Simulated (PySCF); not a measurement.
## Excited-state calculation of C4H4BrN

The run: excited-state calculation of C4H4BrN. Method and program: TDA CAM-B3LYP/def2-SVPD, vertical, gas phase, core orbitals frozen in the response (PySCF 2.14.0).

The geometry comes from this level: GFN2-xTB, MD frame at 1599 fs, 500 K.

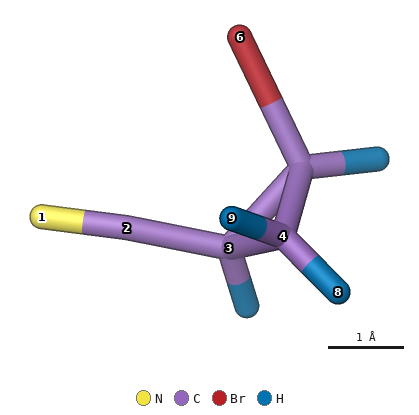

Figure 1. The structure (stick view, seen at a tilt; atoms are numbered from 1 in the order of the input). Bond lengths as drawn: Br–C 1.96 Å, C–C 1.41 to 1.54 Å, C–H 1.03 to 1.13 Å and C–N 1.17 Å.

## Input file
```
{"job": {"kind": "uv", "xc": "CAM-B3LYP", "basis": "def2-SVPD", "nstates": 4, "ntriplets": 0, "tda": true}, "charge": 0, "multiplicity": 1}
N     -0.114139    -1.844226     1.776250
C     -0.146270    -1.592549     0.638363
C     -0.478452    -1.352924    -0.706570
C      0.765456    -1.083457    -1.582281
C     -0.243705    -0.013969    -1.302609
Br     0.337058     1.305416     0.024807
H     -1.244813    -1.932416    -1.070467
H      0.703806    -1.535374    -2.549135
H      1.682805    -1.178712    -1.014723
H     -0.864437     0.496534    -2.102951
```

The first line tells a small driver script what to run in PySCF; the rest is the geometry in Å.

Command:
```bash
OMP_NUM_THREADS=1 python <driver script> task.json out
```

## The program's output
```
coarse grid: 43064 points
cycle   1  E = -2783.1429454245  dE = -2.635e-02  |g| = 5.375e-01  |ddm| = 5.050e+00
cycle   2  E = -2783.0035029685  dE =  1.394e-01  |g| = 9.886e-01  |ddm| = 2.121e+00
cycle   3  E = -2783.2242612894  dE = -2.208e-01  |g| = 7.367e-02  |ddm| = 1.229e+00
cycle   4  E = -2783.2250095127  dE = -7.482e-04  |g| = 5.171e-02  |ddm| = 2.168e-01
cycle   5  E = -2783.2256333671  dE = -6.239e-04  |g| = 1.130e-02  |ddm| = 8.347e-02
cycle   6  E = -2783.2256596208  dE = -2.625e-05  |g| = 1.860e-03  |ddm| = 2.404e-02
cycle   7  E = -2783.2256606994  dE = -1.079e-06  |g| = 7.755e-04  |ddm| = 6.831e-03
final grid: 90392 points
cycle   8  E = -2783.2256247763  dE = -6.076e-08  |g| = 8.026e-04  |ddm| = 5.124e-03
cycle   9  E = -2783.2256246712  dE =  1.051e-07  |g| = 1.083e-03  |ddm| = 2.684e-03
cycle  10  E = -2783.2256249299  dE = -2.587e-07  |g| = 2.273e-04  |ddm| = 1.477e-03
cycle  11  E = -2783.2256249408  dE = -1.091e-08  |g| = 2.917e-05  |ddm| = 2.542e-04
cycle  12  E = -2783.2256249412  dE = -3.411e-10  |g| = 1.607e-05  |ddm| = 8.282e-05
```

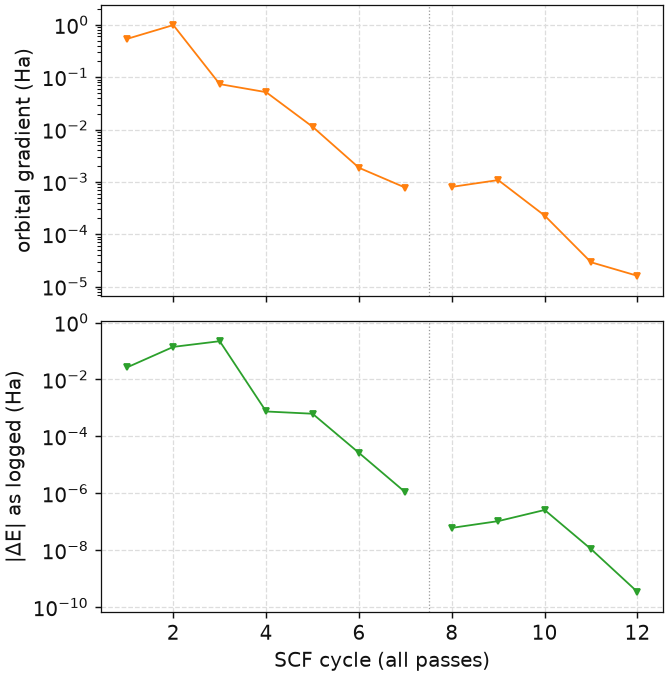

Figure 2. Convergence of the self-consistent field: orbital gradient and size of the energy change against the SCF cycle. The dotted line marks the change from a coarse to the final integration grid. The first 7 cycles use a coarse grid, the final grid takes over at cycle 8, and the field converges after 12 cycles in all.

```
converged SCF energy = -2783.2256249412

Static polarisability (au): isotropic 68.783, principal 55.567 73.898 76.885

Singlet excitations
state   eV       nm        f      main configurations
  1   5.7189    216.8   0.00029   H->L 0.83, H-1->L 0.10
  2   5.8815    210.8   0.00030   H-1->L 0.80, H->L 0.10
  3   6.7834    182.8   0.00569   H-2->L 0.38, H-2->L+6 0.16, H-2->L+1 0.12
  4   7.2401    171.2   0.02988   H-1->L+2 0.19, H-2->L+2 0.13, H->L+1 0.12
```

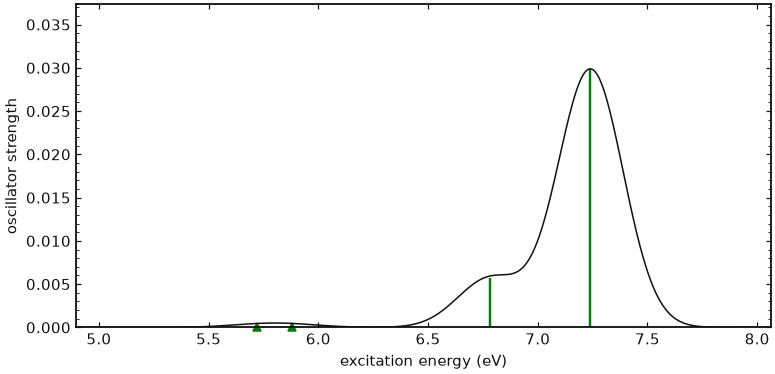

Figure 3. Computed excitations as sticks (degenerate states added up, dark ones marked on the axis), with a Gaussian envelope of 0.35 eV full width at half maximum, scaled to the tallest. Of the 4 states the lowest lies at 5.72 eV (f = 0.000); the strongest line is at 7.24 eV, or 171 nm (f = 0.030).

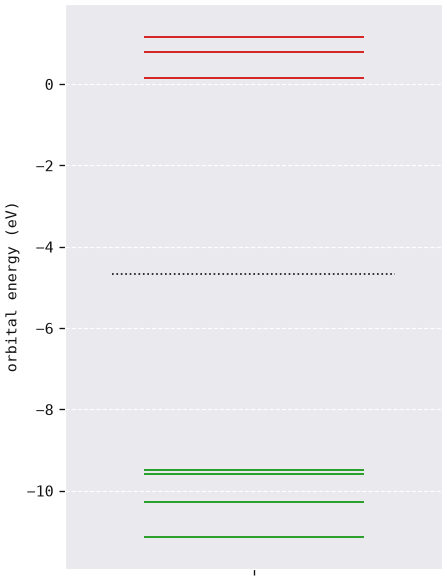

Figure 4. Orbital energies near the frontier; the dotted line parts filled from empty levels, and levels within 0.02 eV of each other stand side by side. Highest filled −9.49 eV, lowest empty 0.15 eV, 9.64 eV apart.

## Summary

```tsv
quantity	value
outcome	converged
total energy	−2783.225625 hartree
HOMO	−9.49 eV
LUMO	0.15 eV
dipole moment	4.90 D
mean polarisability	68.78 a.u.
lowest excitation	5.72 eV
hardware	1 CPU thread, shared host
wall time	28 s
peak memory	0.79 GiB
```

Spin–orbit coupling is left out, which matters for the heavy atoms.

Hardware: one thread of Arm Neoverse N1. The machine was shared with other jobs.
